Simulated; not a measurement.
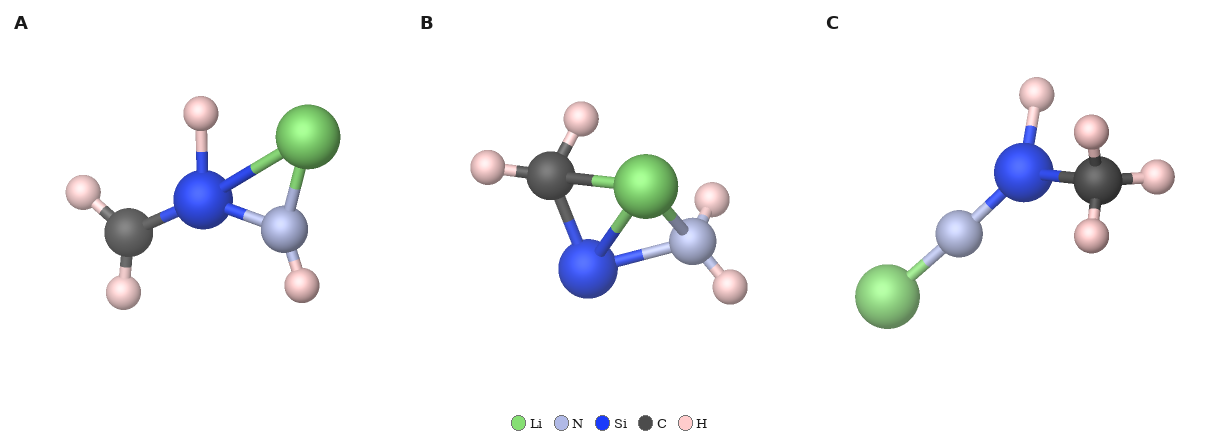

3 stationary structures of one formula. Geometries: PBE0-D4/def2-TZVP. Electronic energies: PBE0-D4/def2-TZVPP, without zero-point energy. No frequency run is at hand to confirm each as a minimum. Each is one conformer, not always the lowest.

> Which is lowest in energy, and by how much?

B is lowest (C1); A lies 37.5 kJ/mol above it (Cs), C lies 52.4 kJ/mol above it (Cs).

Cost: 3 timed runs behind this (PBE0-D4/def2-TZVPP; inputs of 8 atoms) took 1.8 to 3.1 s of wall time each, on 2 threads of Arm Neoverse V1 or Intel Xeon Platinum 8488C. The hosts were shared, and the program was a development build.
